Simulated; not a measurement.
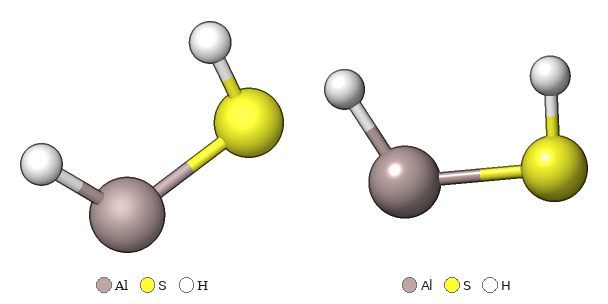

The picture comes from a calculation with the program.

Two views of one molecule.

State: neutral, doublet.

> What is the molecular formula?

AlH2S, 4 atoms: 1 aluminium, 2 hydrogen and 1 sulfur.

> Give a SMILES string for it.

[AlH][SH]

> What is the point group of this geometry?

Cs.

> How many bonds of each kind are drawn?

1 Al–S, 1 Al–H, 1 S–H.

Cost: the run behind this (4 atoms in its input) took 15 s (wall time) on 2 threads (processor not recorded). The program was a development build.
